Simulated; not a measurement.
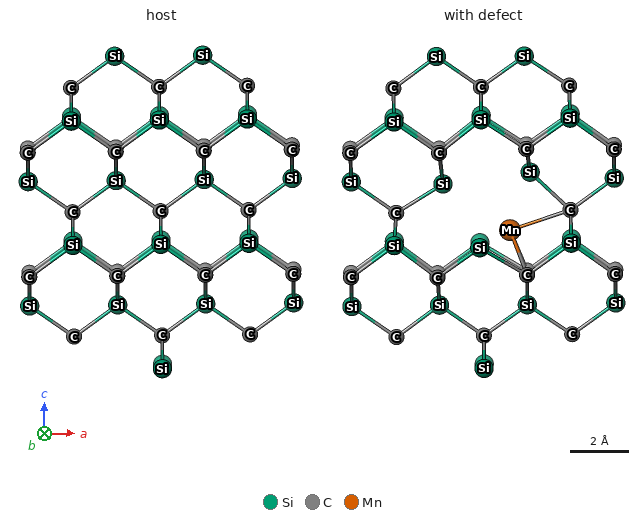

Left: perfect SiC. Right: the same region with one point defect, after relaxing the atoms in a supercell of 64 sites. The picture is a ball-and-stick view of the atoms within 6.0 Å of one point, in a slice 4.2 Å thick across the line of sight, seen along the b axis.

These are results of an electronic-structure code, DFT, PBEsol, PAW, plane waves, not measurements. Set-up: plane-wave cutoff 420 eV; k-point mesh 1 × 1 × 1; mesh shifted by (0.25, 0.25, 0.25); collinear spin. Fermi-Dirac smearing of 0.01 eV. A uniform background neutralises the charged cell. The axes drawn are those of the host's conventional cell.

**Which defect is it?**

A carbon atom is replaced by manganese.

The charge state of the cell is +1.

**What does the relaxation do around it?**

In the host the C atom has 4 Si at 1.89 Å; the Mn atom ends with 3 Si at 2.15 Å, 3 C at 2.23 Å. Of the host's atoms, a silicon atom moves furthest from its site, by 0.30 Å. The Mn atom itself moves 1.16 Å from where it was put. The cell's net moment is 2.00 μB.

Limits of the set-up: the cell is charged, on a uniform background, and energies carry no finite-size correction.

The PBEsol relaxation behind this (64 atoms in its input) took 1.8 min of wall time on 7 threads of Arm Neoverse V2. The command was `dft run in.yaml --threads 7 --pin off --max-ram 13300MiB --runs-dir r --events-out ev --progress --plain`. The machine was shared with other jobs. The program was a development build.
